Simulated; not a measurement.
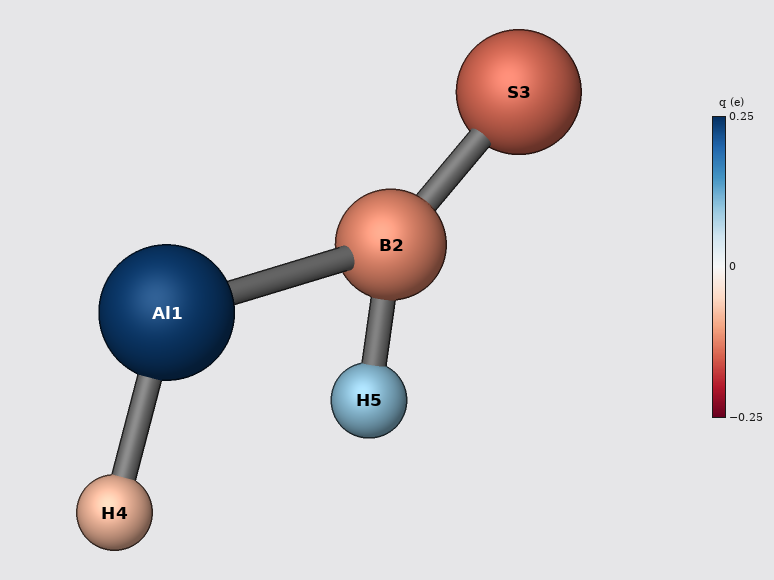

Atoms are coloured by their Mulliken charges. The geometry was computed by an optimisation with PBE0-D4/def2-TZVP. No frequency run is at hand to confirm it as a minimum. Level of theory: RKS PBE0-D4/def2-TZVP.

Question: Which atom carries the highest charge (most positive or least negative)?

Answer: Al1 (0.24 e).

Question: And the lowest?

Answer: S3 (−0.14 e).

Give the Mulliken charges atom by atom.

```tsv
atom	value (e)
Al1	0.24
B2	−0.12
S3	−0.14
H4	−0.08
H5	0.10
```

Mulliken values depend strongly on the basis set and can even reverse the polarity of a bond.

Cost: the PBE0-D4/def2-TZVP run behind this (5 atoms in its input) took 11 s on 2 threads of Arm Neoverse V1. The host was shared with other jobs. The program was a development build.
